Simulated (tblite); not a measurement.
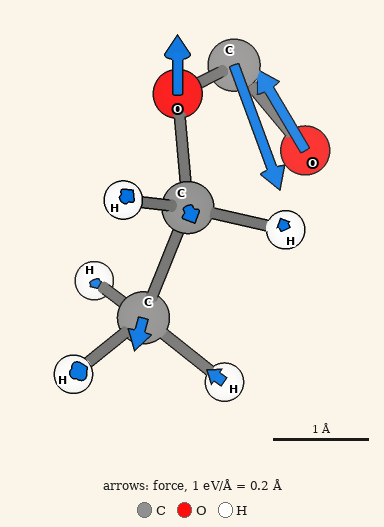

Starting geometry of C3H5O2 (multiplicity 2) with the computed forces as blue arrows. The picture is a ball-and-stick view, seen from a free direction.

These are results of GFN2-xTB geometry optimisation, gas phase (tblite), not measurements. 

> What follows when this structure is relaxed?

It isn't relaxed: the largest force vector, on a C atom, is 7.20 eV/Å. The final displacements have little in common with the starting forces (cosine between the two patterns 0.19). The energy falls by 22.4 kcal/mol in 76 geometry steps. An H atom moves most after the best rigid fit: 0.89 Å. By element the largest moves are H 0.89 Å, O 0.64 Å, C 0.33 Å. Among the contacts that change: C–O 1.355 → 1.273 Å, C–O 1.276 → 1.198 Å, C–O 1.404 → 1.480 Å, C–H 1.132 → 1.087 Å. Among the angles between lasting bonds that change: O–C–O 116.7° → 136.1°, C–O–C 127.4° → 120.4°, O–C–H 114.2° → 107.7°. Among other motions, groups turn about C–C by about 45°, C–O by about 20°. Cost: 0.19 s on 1 thread of Arm Neoverse V2, with other jobs on the host.
